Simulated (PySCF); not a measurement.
## NMR shielding calculation, with input and output: CH6BrClOSi2

System: CH6BrClOSi2.
Method: GIAO PBE0/pcSseg-1 NMR shielding, non-relativistic, gas phase (PySCF 2.14.0).

Some settings of this run were made unusual or wrong on purpose. The geometry comes from this level: GFN2-xTB.

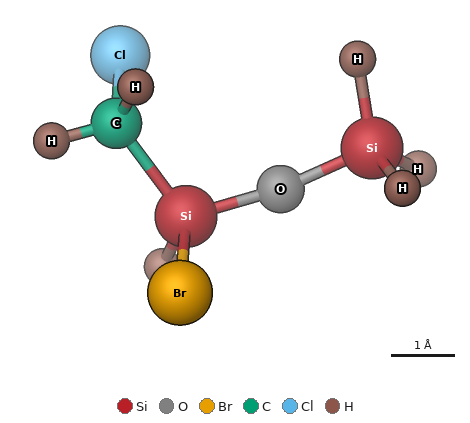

The structure (ball-and-stick view, seen at a tilt). Bond lengths as drawn: Br–Si 2.21 Å, C–Cl 1.79 Å, C–H 1.09 Å, C–Si 1.90 Å, H–Si 1.45 to 1.46 Å and O–Si 1.60 to 1.64 Å.

The input:
```
{"job": {"kind": "nmr", "xc": "PBE0", "basis": "pcSseg-1", "pop": true, "scf": {"guess": "random", "max_cycle": 50}}, "charge": 0, "multiplicity": 1}
Si     2.063833     0.693194    -0.332523
O      0.765869    -0.303070    -0.224211
Si    -0.522037    -1.039422     0.367355
Br     0.089463    -2.045955     2.232018
C     -1.868054     0.204282     0.864100
Cl    -2.385286     1.119808    -0.581849
H      2.952536     0.307295     0.758745
H      2.580440     0.394901    -1.661845
H      1.543975     2.048795    -0.180442
H     -0.942747    -2.032893    -0.596511
H     -2.754895    -0.283141     1.264224
H     -1.521900     0.935519     1.594350
```

The first line tells a small driver script what to run in PySCF; the rest is the geometry in Å.

Launched with:
```bash
OMP_NUM_THREADS=1 python <driver script> task.json out
```

What the program printed:
```
start from random orthonormal orbitals
final grid: 103320 points
cycle   1  E = -3371.1735556052  dE = -2.044e+03  |g| = 6.269e+01  |ddm| = 1.573e+02
cycle   2  E = -3195.0825356006  dE =  1.761e+02  |g| = 2.877e+01  |ddm| = 5.343e+01
cycle   3  E = -3165.3680798099  dE =  2.971e+01  |g| = 2.893e+01  |ddm| = 7.282e+01
cycle   4  E = -3627.0102099879  dE = -4.616e+02  |g| = 2.107e+01  |ddm| = 6.955e+01
cycle   5  E = -3683.4829715914  dE = -5.647e+01  |g| = 1.126e+01  |ddm| = 2.265e+01
cycle   6  E = -3599.4406824517  dE =  8.404e+01  |g| = 1.312e+01  |ddm| = 4.427e+01
cycle   7  E = -3685.5602640176  dE = -8.612e+01  |g| = 1.092e+01  |ddm| = 4.516e+01
cycle   8  E = -3715.1449147588  dE = -2.958e+01  |g| = 4.385e+00  |ddm| = 2.265e+01
cycle   9  E = -3660.6967661381  dE =  5.445e+01  |g| = 1.128e+01  |ddm| = 2.257e+01
cycle  10  E = -3721.8169102641  dE = -6.112e+01  |g| = 3.391e+00  |ddm| = 1.257e+01
cycle  11  E = -3727.5277300947  dE = -5.711e+00  |g| = 2.344e+00  |ddm| = 1.044e+01
cycle  12  E = -3729.1391938478  dE = -1.611e+00  |g| = 7.295e-01  |ddm| = 4.994e+00
cycle  13  E = -3729.1890024423  dE = -4.981e-02  |g| = 5.599e-01  |ddm| = 1.159e+00
cycle  14  E = -3729.2538862789  dE = -6.488e-02  |g| = 9.337e-02  |ddm| = 5.340e-01
cycle  15  E = -3729.2560767284  dE = -2.190e-03  |g| = 3.714e-02  |ddm| = 1.232e-01
cycle  16  E = -3729.2564523660  dE = -3.756e-04  |g| = 1.758e-02  |ddm| = 5.934e-02
cycle  17  E = -3729.2565196748  dE = -6.731e-05  |g| = 7.145e-03  |ddm| = 2.353e-02
cycle  18  E = -3729.2565289981  dE = -9.323e-06  |g| = 8.685e-04  |ddm| = 5.804e-03
cycle  19  E = -3729.2565291724  dE = -1.743e-07  |g| = 2.419e-04  |ddm| = 1.251e-03
cycle  20  E = -3729.2565291850  dE = -1.259e-08  |g| = 1.055e-04  |ddm| = 3.522e-04
cycle  21  E = -3729.2565291875  dE = -2.519e-09  |g| = 1.816e-05  |ddm| = 1.091e-04
cycle  22  E = -3729.2565291876  dE = -6.094e-11  |g| = 3.649e-06  |ddm| = 2.265e-05
converged SCF energy = -3729.2565291876

GIAO shielding tensors (ppm)
atom      isotropic    diamagn.    paramagn.     s11        s22        s33       span
  0 Si     388.744     879.318    -490.574    354.881    362.109    449.243     94.362
  1 O      295.285     398.215    -102.930    235.944    305.770    344.140    108.197
  2 Si     367.186     877.718    -510.532    345.041    354.789    401.728     56.687
  3 Br    2563.521    3125.843    -562.322   2297.264   2539.836   2853.462    556.198
  4 C      149.703     254.322    -104.620    129.211    138.132    181.765     52.553
  5 Cl     936.371    1147.072    -210.701    835.215    869.423   1104.476    269.260
  6 H       26.446      28.860      -2.414     22.283     25.794     31.260      8.977
  7 H       26.498      28.573      -2.075     22.727     24.563     32.204      9.477
  8 H       26.453      29.607      -3.154     22.267     25.758     31.332      9.065
  9 H       26.221      27.848      -1.627     22.380     24.194     32.089      9.709
 10 H       28.735      28.670       0.064     21.938     29.609     34.657     12.719
 11 H       28.502      30.968      -2.466     22.951     28.766     33.788     10.837
```

Outcome:

- outcome: converged
- total energy: −3729.256529 hartree
- HOMO: −8.14 eV
- LUMO: −0.03 eV
- dipole moment: 0.98 D
- isotropic shielding, Si: 367.2 to 388.7 ppm
- isotropic shielding, O: 295.3 ppm
- isotropic shielding, Br: 2563.5 ppm
- isotropic shielding, C: 149.7 ppm
- isotropic shielding, Cl: 936.4 ppm
- hardware: 1 CPU thread, shared host
- wall time: 34 s
- peak memory: 0.84 GiB

Some settings of this run were drawn to be unusual or wrong. It converged; results that depend on the unusual settings are not reference values. Spin–orbit coupling is left out, which matters for the heavy atoms.

Hardware: one thread of Arm Neoverse V1. The machine was shared with other jobs.
